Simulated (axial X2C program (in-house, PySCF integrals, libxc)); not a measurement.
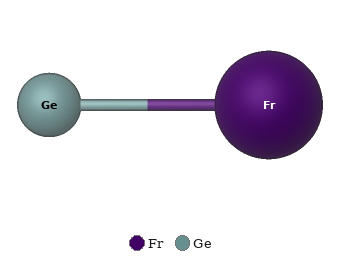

The molecule at the reference distance of 3.631 Å.

**FrGe⁻: relativistic diatomic calculation**

- system: FrGe⁻, single determinant with M_S = 1 and |Λ| = 0.
- method: HF, spin-free X2C-1e, Fr dyall-av2z, Ge dyall-av2z (cores contracted) (axial X2C program (in-house, PySCF integrals, libxc))

### The input
```
{"zs": [87, 32], "q": -1, "bas": ["dyall-av2z", "dyall-av2z"], "levels": ["PBE0", "HF", "PBE", "PBEsol"], "cc": false, "r0": 3.44, "npts": 10, "nst": 2, "ntry": 6}
```

The line is the task of a batch: nuclear charges, charge, bases, the levels to run, a first guess of the distance and further settings. This report covers HF without spin-orbit coupling. The log is that of the reference distance 3.631 Å.

The run was one of a batch that the task file lists, launched with:
```bash
python <driver script> task.json out
```

### The program's output
```
spin-free X2C-1e  HF
basis functions 212  fitting functions 1227  grid points 5807
iter        total energy     max residual
   1     -26355.929321699     7.06e-01
   2     -26355.976623753     1.15e-02
   3     -26355.978607010     2.96e-02
   4     -26355.979206527     8.99e-03
   5     -26355.979341435     2.22e-03
   6     -26355.979385700     2.64e-03
   7     -26355.979399814     8.29e-04
   8     -26355.979406561     4.18e-04
   9     -26355.979408536     4.55e-04
  10     -26355.979409127     1.33e-04
  11     -26355.979409229     2.78e-05
  12     -26355.979409243     2.74e-05
  13     -26355.979409246     5.41e-06
  14     -26355.979409247     3.10e-06
  15     -26355.979409247     2.34e-06
converged
one-electron -36803.45858898  Coulomb 10552.75447959  exact exchange -511.01183393  xc functional 0.00000000  nuclear repulsion 405.73653407
```

### The points of the curve

```tsv
R (Å)	E (hartree)	dipole (D; origin at the first atom, positive when the second is positive)	highest filled (eV)	lowest empty (eV)
3.159	−26355.965610	0.20	−0.41	1.46
3.304	−26355.972502	−1.05	−0.47	1.47
3.413	−26355.975866	−1.98	−0.51	1.47
3.522	−26355.978079	−2.88	−0.55	1.47
3.631	−26355.979409	−3.77	−0.59	1.47
3.758	−26355.980127	−4.79	−0.64	1.48
3.885	−26355.980188	−5.79	−0.69	1.48
4.049	−26355.979601	−7.04	−0.75	1.48
4.248	−26355.978253	−8.55	−0.83	1.48
```

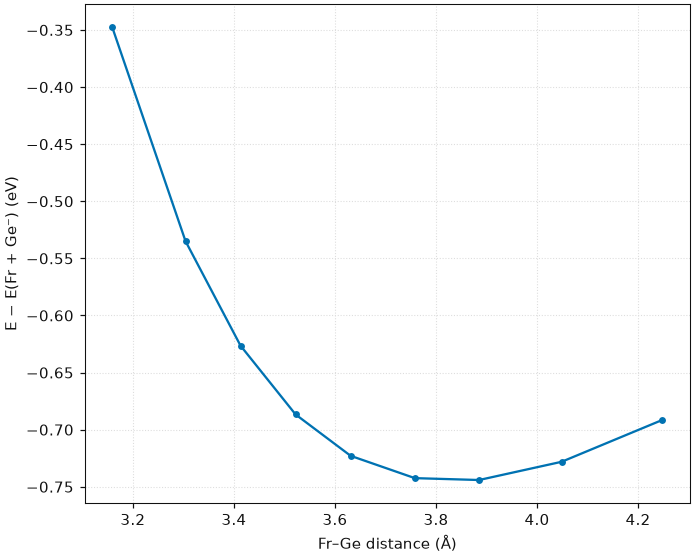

Energy at 9 bond lengths, for one set of occupations held fixed; the line joins the points. A polynomial of degree 6 through 8 points gives rₑ = 3.834 Å, ωₑ = 66.27 cm⁻¹, ωₑxₑ = 0.23 cm⁻¹ and Bₑ = 0.02066 cm⁻¹. The minimum lies 0.75 eV below Fr + Ge⁻, each computed as one determinant at the same level.

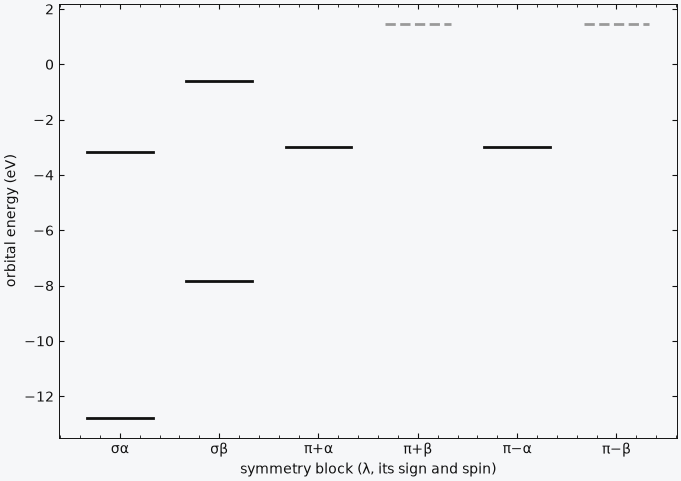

Orbital energies near the frontier at 3.63 Å, filled (solid) and empty (dashed); a label such as π−α means λ = −1 and α spin. The highest filled orbital (σβ; 67 % Fr s, 29 % Fr p) lies at −0.59 eV, the lowest empty one (π+β; 100 % Fr p) at 1.47 eV.

### Summary

```
                    quantity                                                                 value
                     outcome                                                             converged
              bond length rₑ                                                               3.834 Å
                          ωₑ                                                            66.27 cm⁻¹
       energy at the minimum                                                  −26355.98023 hartree
   depth below the fragments                                                               0.75 eV
largest ⟨S²⟩ along the curve                                                                  2.98
                    hardware  1 thread of Arm Neoverse N1, 98 GiB of memory available, shared host
                   wall time                                                                  13 s
                 peak memory                                                              0.49 GiB
```

### Notes

Hartree–Fock lacks correlation, so it usually binds too weakly. ⟨S²⟩ reaches 2.98 where a pure state of this multiplicity has 2.00, so the determinant is spin-contaminated. To bear in mind: 9 of the 10 points asked for were kept.
